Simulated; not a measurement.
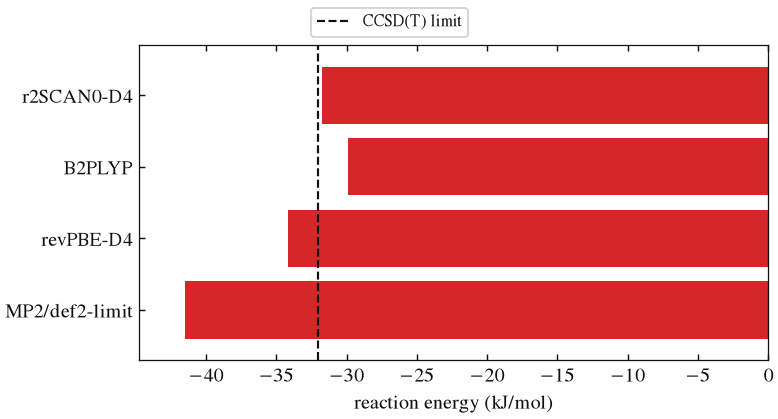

Electronic reaction energy of CH₅BOSi (B1CO[SiH2]1) → CH₅BOSi (O[SiH]1BC1) (SMILES in brackets) at several levels (functionals in def2-TZVPP unless a basis is named), isolated molecules at PBE0-D4 triple-zeta geometries, minima by their frequencies, no zero-point or thermal terms. The line is frozen-core CCSD(T) at the basis limit (MP2 extrapolated from triple and quadruple zeta, plus CCSD(T) less MP2 in a smaller set). B2PLYP holds a correlation term that converges slowly with the basis, so part of the distance to the limit is basis error. No dispersion term is added to B2PLYP.

Question: What do zero-point energy and temperature add?

Answer: Zero-point change 2.8 kJ/mol; at 298.15 K and 1 bar the CCSD(T) limit plus thermal terms gives an enthalpy of reaction of −27.4 and a free energy of −30.6 kJ/mol (harmonic PBE0-D4 modes, ideal gas).

Question: Give the values.

Answer:
```tsv
level	kJ/mol	less CCSD(T) limit
r2SCAN0-D4	−31.8	0.3
B2PLYP	−29.9	2.1
revPBE-D4	−34.2	−2.1
MP2/def2-limit	−41.5	−9.4
CCSD(T) limit	−32.1	0.0
```
